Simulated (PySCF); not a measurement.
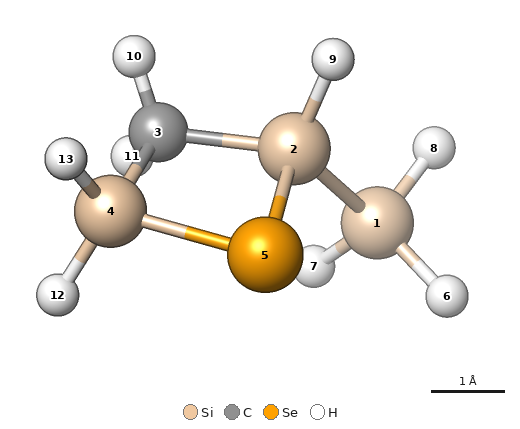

CH$_{8}$SeSi$_{3}$, before the relaxation. The picture is a ball-and-stick view, seen from a free direction.

The start comes from GFN2-xTB. Its atoms were then displaced at random by about 0.01 Å.

Level of theory: PBE0-D3(BJ)/def2-SVP geometry optimisation, gas phase in PySCF.

```xyz
13

Si   -2.3792    0.0515   -0.6980
Si   -0.3476    0.8577    0.0330
C     0.7590   -0.3538    1.0153
Si    2.2928   -0.4580   -0.1866
Se    1.2617    0.9352   -1.7104
H    -2.6929    0.4194   -2.0960
H    -2.4803   -1.3814   -0.5560
H    -3.4226    0.6694    0.1416
H    -0.2666    2.1929    0.6853
H     1.0578    0.0253    2.0141
H     0.3015   -1.3224    1.1989
H     2.4560   -1.7844   -0.7531
H     3.4662    0.1315    0.3177
```

Q: Predict the outcome.

A: After 15 geometry steps the energy has fallen by 37.4 kJ/mol. The atom that moves furthest after the best rigid fit is H7 (0.81 Å). Largest moves by element: H 0.81 Å, Si 0.21 Å, C 0.18 Å, Se 0.06 Å. Near-neighbour distances that change, for instance: Si4–H13 1.407 → 1.494 Å, Si2–Se5 2.374 → 2.311 Å, C3–Si4 1.951 → 1.893 Å, Si1–H7 1.443 → 1.496 Å. Bond angles that change, for instance: Si1–Si2–H9 120.1° → 111.7°, Se5–Si2–H9 104.8° → 111.8°, H12–Si4–H13 115.4° → 108.6°. Among other motions, torsion angles change about Si1–Si2 by about 30°. The run took 2.9 min on 1 thread of Arm Neoverse V1, on a shared host.

Step by step:

```
step  E − E(0), kJ/mol
   0              0.00
   1            -32.49
   2            -34.15
   3            -34.61
   4            -34.88
   5            -35.36
   6            -35.68
   7            -35.96
   8            -36.36
   9            -36.91
  10            -37.07
  11            -37.19
  12            -37.21
  13            -37.29
  14            -37.35
  15            -37.38
```

Final geometry:

```xyz
13

Si   -2.2856    0.0282   -0.7213
Si   -0.2525    0.9390   -0.0037
C     0.7678   -0.2035    1.1198
Si    2.1051   -0.5490   -0.1741
Se    1.2586    0.8964   -1.7511
H    -2.8433    0.8550   -1.8353
H    -2.0275   -1.3574   -1.2213
H    -3.2909   -0.0338    0.3867
H    -0.4280    2.3192    0.5468
H     1.1619    0.3296    1.9988
H     0.2320   -1.1014    1.4629
H     2.1199   -1.9646   -0.6496
H     3.4884   -0.1746    0.2474
```

The end point in the same view:

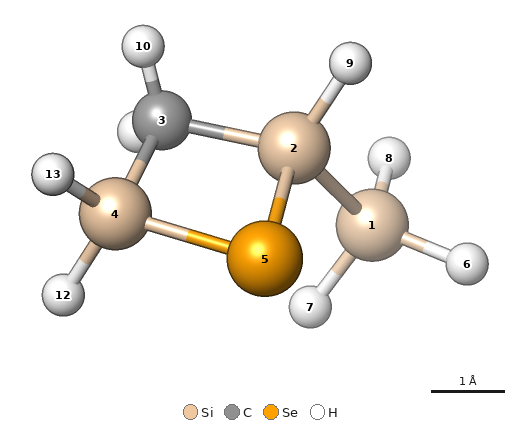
